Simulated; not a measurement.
# Soft modes of SiTe₂

SiTe₂ in the cubic space group Fm3̄m, with a = 6.835 Å. The plot shows phonons computed with PBEsol by density-functional perturbation theory on 4 × 4 × 4 wavevectors (a plane-wave cutoff of 420 eV and 12 × 12 × 12 k-points), at the computed lattice constants.

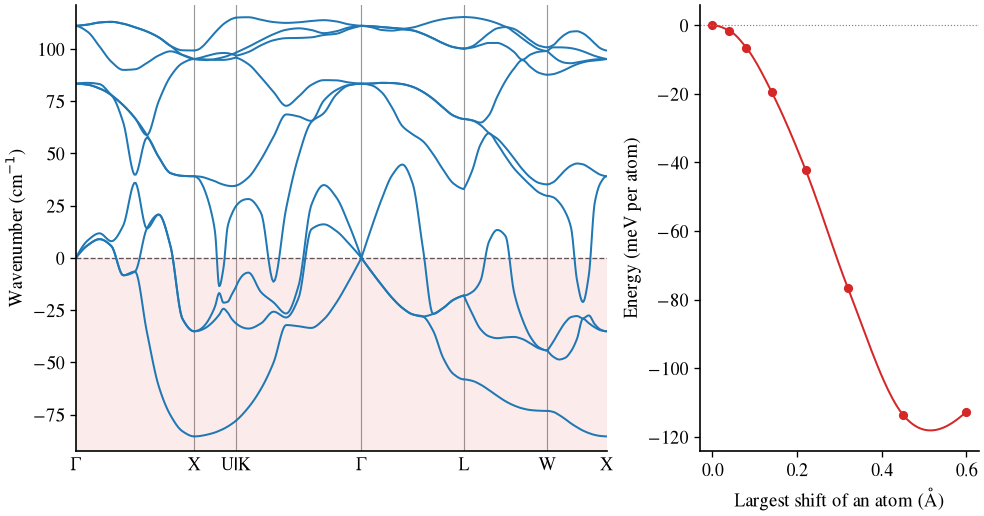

Imaginary frequencies are drawn below zero, as usual. Four branches dip below zero; the softest mode has 85.4i cm⁻¹, at X. A static lattice of this kind isn't a minimum of the energy with PBEsol: displacing the atoms along the softest mode lowers it. In it Te has 100 % of the kinetic energy. The right-hand panel shows the energy as the atoms are moved along this pattern in the fixed cell: it falls to −113.5 meV per atom at a shift of about 0.45 Å and then rises again, one side of a double well. Interpolated over the whole Brillouin zone, roughly 27 % of the modes are imaginary. Vibrations at finite temperature, which this calculation leaves out, can still hold such a structure together.

The structure was drawn up for calculations; no measured crystal of this kind stands behind it.

The run (DFPT phonons, PBEsol, SiTe2, 3 atoms, k-mesh 12×12×12, cutoff 420 eV, q-mesh 4×4×4) took 19 min on 4 threads of Arm Neoverse V2, shared host.
